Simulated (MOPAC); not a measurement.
# CH5BO2S (SMILES CSB(O)O) at PM6-D3H4X

Aim: the vertical ionisation energy of CH5BO2S at PM6-D3H4X, from 2 runs. 

The results are computed with MOPAC 23.2.5.

12 further runs of the same task are left out: 2 that didn't finish, 10 set aside as unsound or not needed.

**1. Starting point**

The species is CH5BO2S (10 atoms), meant as a singlet with charge 0. As SMILES, `CSB(O)O`. Geometry: optimised at PM6-D3H4X. This is a higher conformer, about 11 kJ/mol above the lowest found by a separate search.

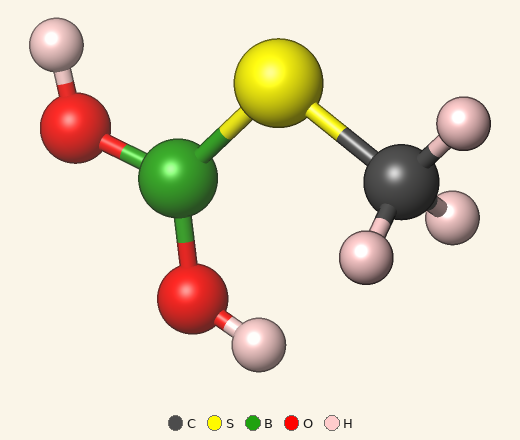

The structure, seen from a chosen angle (carbon dark grey, sulfur yellow, boron green, oxygen red, hydrogen pink).

**2. The harmonic vibrations at PM6-D3H4X**

job.mop reads:

```
PM6-D3H4X THERMO(200,600,200) FORCE AUX(PRECISION=6) THREADS=1
job CH5BO2S
CSB(O)O
C -1.033292 1 0.284213 1 1.282146 1
S 0.334923 1 -0.806351 1 0.823688 1
B 0.814310 1 -0.303584 1 -0.848196 1
O 1.842350 1 -0.954428 1 -1.461089 1
O 0.254615 1 0.681221 1 -1.601716 1
H -1.896927 1 0.143053 1 0.598270 1
H -1.331602 1 -0.021777 1 2.314735 1
H -0.704096 1 1.344901 1 1.298720 1
H 2.302617 1 -1.655537 1 -1.027870 1
H -0.458488 1 1.206918 1 -1.310707 1
```

Run with:

```
$ mopac job.mop
```

job.out, shortened:

```text
MOPAC v23.2.5
PM6-D3H4X CALCULATION RESULTS
[...]
           Empirical Formula: C H5 O2 S B  =    10 atoms
      MOLECULAR POINT GROUP   :   Cs
[...]
 DIPOLE           X         Y         Z       TOTAL
 POINT-CHG.    -1.647    -0.973    -0.000     1.913
 HYBRID        -0.543    -0.256    -0.002     0.600
 SUM           -2.190    -1.230    -0.002     2.511
          GRADIENT NORM =   0.09446
[...]
          ZERO POINT ENERGY      38.054 KCAL/MOL
[...]
 FREQUENCY            36.83         C  1 -- S  2         +28.6% (999.0%)      0.0%
[...]
 FREQUENCY           152.09         C  1 -- H  7         +33.3% (379.8%)      0.0%
[...]
 FREQUENCY          2433.39         O  4 -- H  9         +87.1% ( 93.3%)     96.1%
[...]
 FREQUENCY          2649.23         C  1 -- H  7         +66.3% ( 84.6%)     99.6%
[...]
 FREQUENCY          2665.97         C  1 -- H  6         +49.2% ( 72.7%)     98.1%
[...]
 FREQUENCY          2836.91         C  1 -- H  8         +34.0% ( 54.7%)     97.9%
[...]
   TEMP. (K)   PARTITION FUNCTION   H.O.F.    ENTHALPY  HEAT CAPACITY ENTROPY
                                   KCAL/MOL   CAL/MOLE    CAL/K/MOL  CAL/K/MOL
 298.00  VIB.     0.6378D+02                  2740.4481    18.1492    17.4537
         ROT.     0.1364D+06                   888.2803     2.9808    26.4767
         INT.     0.8701D+07                  3628.7284    21.1300    43.9304
         TRA.     0.8520D+27                  1480.4672     4.9680    39.4646
         TOT.                     -162.468    5109.1956    26.0980    83.3950
 200.00  VIB.     0.1395D+02                  1223.0049    12.6427    11.3520
         ROT.     0.7502D+05                   596.1613     2.9808    25.2881
[...]
           FORCE CONSTANT IN CARTESIAN COORDINATES (Millidynes/A)
    ATOM   CHEMICAL       X               Y               Z
   NUMBER   SYMBOL  FORCE CONSTANT  FORCE CONSTANT  FORCE CONSTANT
      1       C        4.753036        5.772361        5.766391
      2       S        4.218446        3.639185        0.342870
      3       B        8.984265        6.641372        1.108803
      4       O        7.677008        1.934819        0.292272
      5       O        5.921295        3.511185        0.252871
      6       H        1.101624        1.317778        3.010380
      7       H        0.923653        3.835873        0.600596
      8       H        1.117470        1.331541        2.980771
      9       H        2.385975        1.309866        0.102787
     10       H        3.267007        0.341874        0.083050
[...]
 * JOB ENDED NORMALLY *
[...]
```

It took 0.12 s on 1 thread of Intel Xeon 6975P-C (Granite Rapids), shared host.

**3. The doublet cation: a single-point energy at PM6-D3H4X**

input.mop reads:

```
disp charge=1 uhf 1scf pm6-d3h4x threads=1 aux(precision=6)
CH5BO2S, PM6-D3H4X

C     -1.033292 +1     0.284213 +1     1.282146 +1
S      0.334923 +1    -0.806351 +1     0.823688 +1
B      0.814310 +1    -0.303584 +1    -0.848196 +1
O      1.842350 +1    -0.954428 +1    -1.461089 +1
O      0.254615 +1     0.681221 +1    -1.601716 +1
H     -1.896927 +1     0.143053 +1     0.598270 +1
H     -1.331602 +1    -0.021777 +1     2.314735 +1
H     -0.704096 +1     1.344901 +1     1.298720 +1
H      2.302617 +1    -1.655537 +1    -1.027870 +1
H     -0.458488 +1     1.206918 +1    -1.310707 +1
```

Run with:

```
$ mopac input.mop
```

input.out, shortened:

```text
MOPAC v23.2.5
PM6-D3H4X CALCULATION RESULTS
[...]
           Empirical Formula: C H5 O2 S B  =    10 atoms
      MOLECULAR POINT GROUP   :   Cs
[...]
     SCF FIELD WAS ACHIEVED
[...]
                              SUM =         42.36123 KCAL/MOL = FINAL HEAT OF FORMATION
          TOTAL ENERGY            =       -997.94701 EV
          ELECTRONIC ENERGY       =      -3036.51523 EV
          CORE-CORE REPULSION     =       2038.56822 EV
          COSMO AREA              =        119.31 SQUARE ANGSTROMS
          COSMO VOLUME            =        106.78 CUBIC ANGSTROMS
          IONIZATION POTENTIAL    =         15.733089 EV
          ALPHA SOMO LUMO (EV)    =        -16.116 -6.319
          BETA  SOMO LUMO (EV)    =        -15.733 -8.511
          NO. OF ALPHA ELECTRONS  =         15
          NO. OF BETA  ELECTRONS  =         14
          MOLECULAR WEIGHT        =         91.9193         POINT GROUP:  Cs
[...]
              NET ATOMIC CHARGES AND DIPOLE CONTRIBUTIONS
  ATOM NO.   TYPE          CHARGE      No. of ELECS.   s-Pop       p-Pop       d-Pop
    1          C          -0.604757        4.6048     1.13039     3.47437
    2          S           0.527357        5.4726     1.89747     3.40105     0.17413
    3          B           0.521727        2.4783     0.86232     1.61595
    4          O          -0.432405        6.4324     1.69992     4.73249
    5          O          -0.447727        6.4477     1.68563     4.76210
    6          H           0.238178        0.7618     0.76182
    7          H           0.247179        0.7528     0.75282
    8          H           0.238352        0.7616     0.76165
    9          H           0.358126        0.6419     0.64187
   10          H           0.353971        0.6460     0.64603
 DIPOLE           X         Y         Z       TOTAL
 POINT-CHG.    -1.875    -0.711     4.395     4.831
 HYBRID        -0.471     0.128     0.578     0.757
 SUM           -2.346    -0.583     4.973     5.530
[...]
                    (S**2)  =    0.769819
[...]
 * JOB ENDED NORMALLY *
[...]
```

Run time: 0.04 s. Hardware: 1 thread of Intel Xeon 6975P-C (Granite Rapids), shared host.

**4. What came out**

At PM6-D3H4X:

| quantity | value |
| --- | --- |
| run 2, PM6-D3H4X: heat of formation | -162.5 kcal/mol |
| run 2, PM6-D3H4X: lowest harmonic wavenumber | 37 cm⁻¹ |
| run 2, PM6-D3H4X: highest harmonic wavenumber | 2837 cm⁻¹ |
| run 2, PM6-D3H4X: zero-point energy | 159.2 kJ/mol |
| doublet cation: total energy | -36.67388 Eh |
| doublet cation: HOMO energy (over α and β) | -15.73 eV |
| doublet cation: LUMO energy (over α and β) | -8.51 eV |
| doublet cation: dispersion energy | -2.69 kJ/mol |
| doublet cation: heat of formation | 42.4 kcal/mol |
| doublet cation: ⟨S²⟩ | 0.770 |
| vertical ionisation energy (to the doublet cation) | 8.882 eV |

Removing an electron at fixed nuclei costs 8.88 eV (857 kJ/mol). All 24 modes (run 2, PM6-D3H4X) are real, so the shape is a minimum at this level.
